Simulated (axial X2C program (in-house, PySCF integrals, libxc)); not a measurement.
Relativistic diatomic calculation, with input and output: FrB⁺

- system: FrB⁺, single determinant with Ω = 1/2. The distance is the PBE0 minimum at charge 1.
- method: expectation values, HF and Kohn-Sham, two-component X2C with atomic mean-field Coulomb and Gaunt terms, Fr dyall-cv3z, B dyall-v3z (cores contracted) (axial X2C program (in-house, PySCF integrals, libxc))

Summary:

- outcome: converged; the levels of theory disagree widely
- hardware: 1 thread of Arm Neoverse V2, 24 GiB of memory available, shared host
- wall time: 7.1 s
- peak memory: 0.44 GiB

Input:
```
{"zs": [87, 5], "q": 1, "bas": ["dyall-cv3z", "dyall-v3z"], "r0": 3.08, "levels": ["PBE0", "HF", "BP86", "B3LYP", "BHandHLYP"], "nst": 3}
```

The line is the task of a batch: nuclear charges, charge, bases, the levels to run, a first guess of the distance and further settings. This report covers the levels named above. The log is that of the reference distance, started from orbitals converged before.

Launched within a batch (the task file carries these settings):
```bash
python <driver script> task.json out
```

The program's output:
```
two-component X2C + atomic mean field  PBE0
basis functions 223  fitting functions 1191  grid points 5087
iter        total energy     max residual
   1     -24305.095100592     2.09e-05
   2     -24305.095100592     2.46e-06
converged
one-electron -33180.97141693  Coulomb 9282.94542737  exact exchange -108.98427711  xc functional -333.65593638  nuclear repulsion 60.54499915  atomic mean-field constant -24.97389670
```

Expectation values by level of theory:

| quantity | PBE0 | HF | BP86 | B3LYP | BHandHLYP |
| --- | --- | --- | --- | --- | --- |
| effective field for an electron dipole moment (GV/cm) | 8.25 | 6.65 | 8.96 | 8.52 | 8.07 |
| field gradient at the first nucleus (a.u.) | −0.888 | −1.05 | −0.870 | −0.960 | −0.972 |
| field gradient at the second nucleus (a.u.) | −0.627 | −0.614 | −0.636 | −0.661 | −0.653 |
| A∥/gI, first nucleus (MHz) | 656 | 403 | 831 | 706 | 575 |
| A∥/gI, second nucleus (MHz) | 57.7 | 71.2 | 64.8 | 82.8 | 84.9 |

Each column comes from one determinant, in a basis with contracted cores. The levels disagree widely: A∥/gI at the first nucleus runs from 403 to 831 MHz. They may not all have settled in the same state, and these values aren't reliable properties of the molecule.

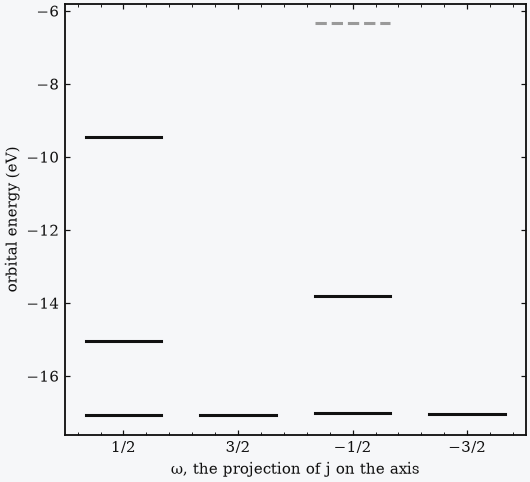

Figure 1. Orbital energies (PBE0) near the frontier at 3.80 Å, filled (solid) and empty (dashed). The highest filled spinor (1/2; 91 % B p, 3 % Fr d) lies at −9.46 eV, the lowest empty one (−1/2; 95 % B p, 4 % Fr d) at −6.34 eV.
